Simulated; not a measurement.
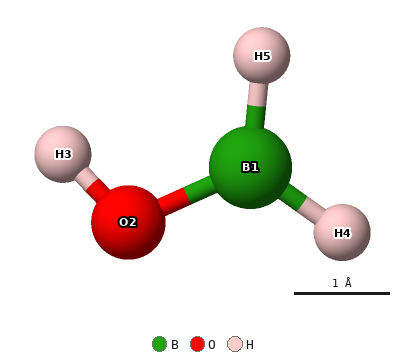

Fig. 1: The structure as given in the input (ball-and-stick view, seen on its broad side; atoms are numbered from 1 in the order of the input).

Run report: BH3O, geometry relaxation

System: BH3O.
Method: RKS PBE/def2-TZVP.

It belongs to a series of runs on one base structure; here: start relaxed. Figures and captions count atoms from 1; the log counts them from 0 in places.

### Input
```yaml
crystal:
  periodic: [false, false, false]
  atoms:
    - { symbol: B, position_ang: [0.0, 0.0, 0.0] }
    - { symbol: O, position_ang: [0.0, 0.0, 1.41] }
    - { symbol: H, position_ang: [-0.9095, -0.2814, 1.7471] }
    - { symbol: H, position_ang: [1.0305, 0.0, -0.595] }
    - { symbol: H, position_ang: [-1.0305, 0.0, -0.595] }
basis:
  gaussian: { orbitals: def2-TZVP }
hamiltonian:
  xc: pbe
relax:
  f_tol: 0.02
  max_steps: 40
```

Launched with:
```bash
dft run input.yaml --threads 1 --pin off --max-ram 2048MiB --backend cpu --events-out ev --progress --plain --runs-dir out
```

### Log
```
The last accepted step is kept in [file] (removed where the run ends without a failure and the disk answers)
Engine: dft, aarch64-unknown-linux-gnu
Functional definition: PBE
  parameter kappa = 0.804
  parameter beta = 0.06672455060314922
  exchange = pbe_x(kappa = kappa, mu = beta*pi^2/3)
  correlation = pbe_c(beta = beta)
452 factors; their error is unknown
mean field evaluation 1: about -2765.5508 eV, gradient 5.2e1 eV
mean field evaluation 2: about -2742.8200 eV, gradient 1.2e2 eV
mean field evaluation 4: about -2770.3906 eV, gradient 5.0e0 eV
mean field evaluation 8: about -2770.4578 eV, gradient 1.7e-2 eV
mean field evaluation 16: about -2770.4492 eV, gradient 4.5e-5 eV
mean field -2770.44916975 eV, -101.8121291103 hartree, gradient 4.5e-5 eV, S^2 0.000000; 0 other end points of the search recorded, 0 dependent functions left out
the calculation of the forces begins
reference -2770.44920361 eV, -101.8121303547 hartree; 8, 8 occupied and 72, 72 virtual orbitals, 452 factors
relax step   1: F+E_penalty+E_count = -2770.44916975 eV  Δ(F+E_penalty+E_count) = +0.000e0 eV  max|allowed force component| = 1.668e0 eV/Å  Δτ_max = 0.0000 Å  (24 SCF iters, accepted)
these checks for a lower state are left out or cut short: starts, cluster_reference, orbital_swaps, neighbouring_geometries, increment
452 factors; their error is unknown
mean field -2770.41190547 eV, -101.8107596732 hartree, gradient 2.0e-5 eV, S^2 0.000000; 0 other end points of the search recorded, 0 dependent functions left out
the calculation of the forces begins
reference -2770.41193942 eV, -101.8107609211 hartree; 8, 8 occupied and 72, 72 virtual orbitals, 452 factors
relax step   2: F+E_penalty+E_count = -2770.41190547 eV  Δ(F+E_penalty+E_count) = +3.726e-2 eV  max|allowed force component| = 2.850e0 eV/Å  Δτ_max = 0.1970 Å  (32 SCF iters, rejected (line search))
these checks for a lower state are left out or cut short: starts, cluster_reference, orbital_swaps, neighbouring_geometries, increment
452 factors; their error is unknown
mean field -2770.57909393 eV, -101.8169037360 hartree, gradient 6.0e-6 eV, S^2 0.000000; 0 other end points of the search recorded, 0 dependent functions left out
the calculation of the forces begins
reference -2770.57912767 eV, -101.8169049760 hartree; 8, 8 occupied and 72, 72 virtual orbitals, 452 factors
relax step   3: F+E_penalty+E_count = -2770.57909393 eV  Δ(F+E_penalty+E_count) = -1.299e-1 eV  max|allowed force component| = 7.563e-1 eV/Å  Δτ_max = 0.0985 Å  (28 SCF iters, accepted)
these checks for a lower state are left out or cut short: starts, cluster_reference, orbital_swaps, neighbouring_geometries, increment
452 factors; their error is unknown
mean field evaluation 32: about -2770.5729 eV, gradient 3.5e0 eV
mean field -2770.59527920 eV, -101.8174985339 hartree, gradient 2.5e-5 eV, S^2 0.000000; 0 other end points of the search recorded, 0 dependent functions left out
the calculation of the forces begins
reference -2770.59531281 eV, -101.8174997689 hartree; 8, 8 occupied and 72, 72 virtual orbitals, 452 factors
relax step   4: F+E_penalty+E_count = -2770.59527920 eV  Δ(F+E_penalty+E_count) = -1.619e-2 eV  max|allowed force component| = 1.456e-1 eV/Å  Δτ_max = 0.0469 Å  (27 SCF iters, accepted)
these checks for a lower state are left out or cut short: starts, cluster_reference, orbital_swaps, neighbouring_geometries, increment
452 factors; their error is unknown
mean field -2770.59652378 eV, -101.8175442713 hartree, gradient 2.3e-5 eV, S^2 0.000000; 0 other end points of the search recorded, 0 dependent functions left out
the calculation of the forces begins
reference -2770.59655748 eV, -101.8175455095 hartree; 8, 8 occupied and 72, 72 virtual orbitals, 452 factors
relax step   5: F+E_penalty+E_count = -2770.59652378 eV  Δ(F+E_penalty+E_count) = -1.245e-3 eV  max|allowed force component| = 4.591e-2 eV/Å  Δτ_max = 0.0258 Å  (28 SCF iters, accepted)
these checks for a lower state are left out or cut short: starts, cluster_reference, orbital_swaps, neighbouring_geometries, increment
452 factors; their error is unknown
mean field -2770.59681144 eV, -101.8175548424 hartree, gradient 2.3e-5 eV, S^2 0.000000; 0 other end points of the search recorded, 0 dependent functions left out
the calculation of the forces begins
reference -2770.59684512 eV, -101.8175560800 hartree; 8, 8 occupied and 72, 72 virtual orbitals, 452 factors
relax step   6: F+E_penalty+E_count = -2770.59681144 eV  Δ(F+E_penalty+E_count) = -2.877e-4 eV  max|allowed force component| = 4.249e-3 eV/Å  Δτ_max = 0.0067 Å  (28 SCF iters, accepted)
452 factors; their error is unknown
mean field evaluation 64: about -2770.6029 eV, gradient 7.6e-1 eV
```

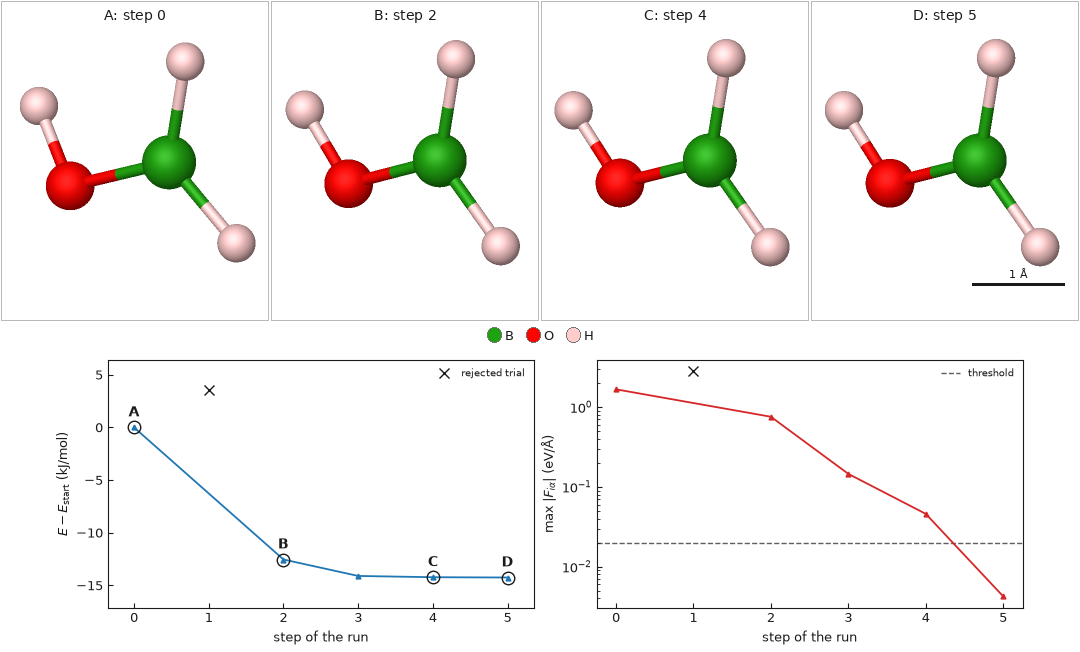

Fig. 2: Frames of the relaxation (ball-and-stick view, seen at a tilt) above the curves, on which the letters mark them (the first geometry is step 0 here and step 1 in the log).

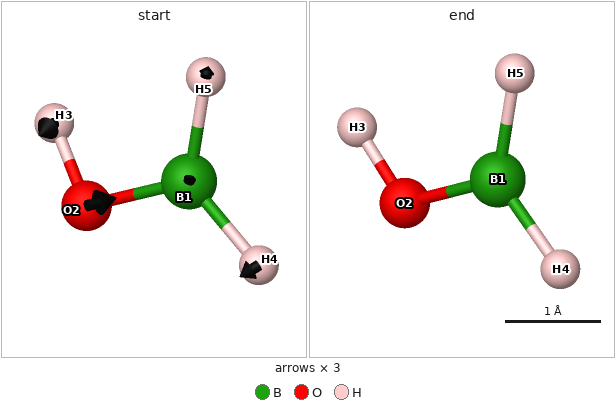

Fig. 3: Before (left) and after (right) the relaxation, at one scale (ball-and-stick view, seen at a tilt). The black arrows give the displacements, magnified 3 times. The atom that moves furthest after the best rigid fit is O2 (0.13 Å). Largest moves by element: O 0.13 Å, H 0.11 Å, B 0.03 Å. Among the contacts that change: B1–O2 1.410 → 1.359 Å, O2–H3 1.010 → 0.973 Å, B1–H5 1.190 → 1.208 Å, B1–H4 1.190 → 1.202 Å. Among the angles that change: O2–B1–H4 120.0° → 116.3°, B1–O2–H3 109.5° → 113.0°, H4–B1–H5 120.0° → 123.0°. The energy falls by 14.2 kJ/mol in 5 geometry steps. Largest force component: 1.7 eV/Å at the start, 0.0042 eV/Å at the end. The line search rejected the trial step at point 1 (counted from 0) and went back. (Atoms are counted from 1 in the order of the input.)

```
mean field -2770.59681144 eV, -101.8175548424 hartree, gradient 2.3e-5 eV, S^2 0.000000; 1 other end points of the search recorded, 0 dependent functions left out
the calculation of the forces begins
reference -2770.59684512 eV, -101.8175560800 hartree; 8, 8 occupied and 72, 72 virtual orbitals, 452 factors
Total energy: -2770.59684512 eV, -101.8175560800 hartree
Atom 0 at    -0.016772    -0.022825     0.002599 Å, force     0.004109     0.000057     0.004249 eV/Å
Atom 1 at     0.004051    -0.115196     1.358565 Å, force    -0.001022    -0.000075    -0.000051 eV/Å
Atom 2 at    -0.884876    -0.177508     1.748116 Å, force     0.001591     0.000100    -0.000733 eV/Å
Atom 3 at     1.051798     0.057409    -0.542752 Å, force    -0.003330    -0.000197    -0.000115 eV/Å
Atom 4 at    -1.063701    -0.023280    -0.599428 Å, force    -0.001348     0.000115    -0.003350 eV/Å
Dipole moment:    -0.310514    -0.021194     0.127657 e Å
```

### Trajectory as extended XYZ (Å, eV, eV/Å), 6 frames, from step=1 to step=6
```
5
Properties=species:S:1:pos:R:3:forces:R:3 step=1 energy=-2770.44917
B     0.0000    0.0000    0.0000   -0.1331   0.0275   1.6683
O     0.0000    0.0000    1.4100   -1.1688  -0.8552  -1.2303
H    -0.9095   -0.2814    1.7471    1.3313   0.7822  -0.4755
H     1.0305    0.0000   -0.5950    0.3756   0.1861   0.1463
H    -1.0305    0.0000   -0.5950   -0.4049  -0.1407  -0.1087
5
Properties=species:S:1:pos:R:3:forces:R:3 step=2 energy=-2770.41190 accepted=F
B    -0.0016   -0.0081    0.0042    0.2299  -0.5704   1.0001
O     0.0481   -0.1897    1.3870   -2.8500   0.7808  -0.4163
H    -0.9438   -0.1139    1.7223    2.6813  -0.4564  -0.6569
H     1.0457    0.0930   -0.5768    0.0296   0.0156   0.0853
H    -1.0579   -0.0627   -0.5696   -0.0908   0.2303  -0.0122
5
Properties=species:S:1:pos:R:3:forces:R:3 step=3 energy=-2770.57909
B    -0.0186   -0.0227    0.0010   -0.0013   0.1210  -0.1976
O     0.0037   -0.0774    1.3492   -0.6201  -0.3174   0.7563
H    -0.8859   -0.2100    1.7612    0.6537   0.2381  -0.3600
H     1.0439    0.0409   -0.5408    0.1800   0.0435  -0.0901
H    -1.0525   -0.0122   -0.6035   -0.2123  -0.0852  -0.1085
5
Properties=species:S:1:pos:R:3:forces:R:3 step=4 energy=-2770.59528
B    -0.0153   -0.0221    0.0058    0.0275  -0.0139   0.0063
O     0.0090   -0.1157    1.3620    0.0418   0.0148  -0.0948
H    -0.8865   -0.1759    1.7291   -0.1091  -0.0163   0.1456
H     1.0497    0.0570   -0.5412    0.0380   0.0083  -0.0397
H    -1.0664   -0.0247   -0.5885    0.0018   0.0071  -0.0174
5
Properties=species:S:1:pos:R:3:forces:R:3 step=5 energy=-2770.59652
B    -0.0160   -0.0230    0.0018   -0.0303   0.0020   0.0214
O     0.0011   -0.1151    1.3585    0.0361  -0.0001  -0.0109
H    -0.8851   -0.1781    1.7548    0.0095   0.0043  -0.0459
H     1.0529    0.0577   -0.5457   -0.0225  -0.0044   0.0335
H    -1.0624   -0.0229   -0.6023    0.0072  -0.0017   0.0019
5
Properties=species:S:1:pos:R:3:forces:R:3 step=6 energy=-2770.59681
B    -0.0168   -0.0228    0.0026    0.0041   0.0001   0.0042
O     0.0041   -0.1152    1.3586   -0.0010  -0.0001  -0.0001
H    -0.8849   -0.1775    1.7481    0.0016   0.0001  -0.0007
H     1.0518    0.0574   -0.5428   -0.0033  -0.0002  -0.0001
H    -1.0637   -0.0233   -0.5994   -0.0013   0.0001  -0.0034
```

### Results in brief

```json
{"quantity": "outcome", "value": "converged"}
{"quantity": "total energy", "value": "−2770.5968 eV"}
{"quantity": "mean-field energy", "value": "−2770.5968 eV"}
{"quantity": "largest force (length of the vector) at the end", "value": "0.006 eV/Å"}
{"quantity": "hardware", "value": "1 thread of Arm Neoverse V1, 24 GiB of memory available, shared host"}
{"quantity": "wall time", "value": "7.4 s"}
{"quantity": "peak memory", "value": "0.1 GiB"}
```
